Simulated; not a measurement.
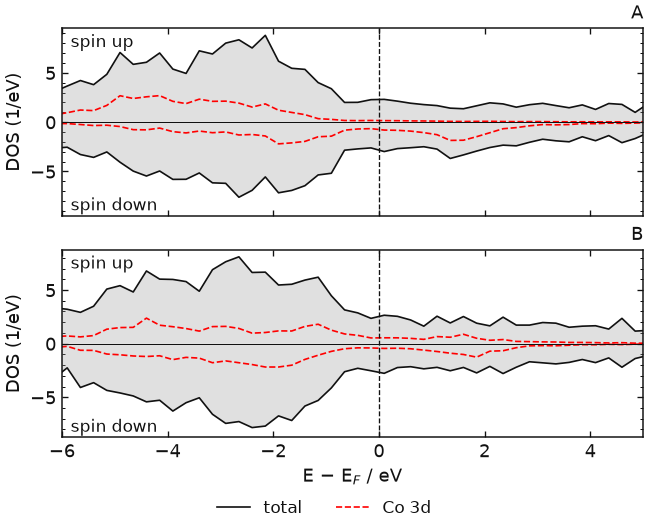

Spin-resolved densities of states of CoSiNiBiPt (interface cell), 10 atoms in the cell, in two magnetic states on the same cell (spin down negative; each from its own Fermi level). Level of theory: DFT with r2SCAN, PAW plane waves, Ueff = 1.69 eV on Co d; Ueff = 1.25 eV on Ni d, spin-polarised, 4×5×3 k mesh, Fermi-Dirac smearing of 0.1 eV.

Which panel is which state: ferromagnetic and ferrimagnetic?

A is ferromagnetic (net moment 3.3 μB, local moments 3.9 μB in all, metal); B is ferrimagnetic (net moment 0.6 μB, local moments 3.7 μB in all, metal). Unequal spin channels mark a net moment; equal ones mean that moments cancel or are absent.

Which of these states is lowest in energy?

The ferromagnetic one; the ferrimagnetic state lies 8 meV an atom higher. Other orders weren't compared here.

The atoms aren't at rest in this cell (largest force 10.0 eV/Å), so the relaxed material can differ. Spin-orbit coupling is left out, which matters for Bi and Pt.

Cost: of two timed runs behind this (inputs of 10 atoms), the shorter took 7.8 min of wall time and the longer 10 min, on 2 threads (processor not recorded). The program was a development build.
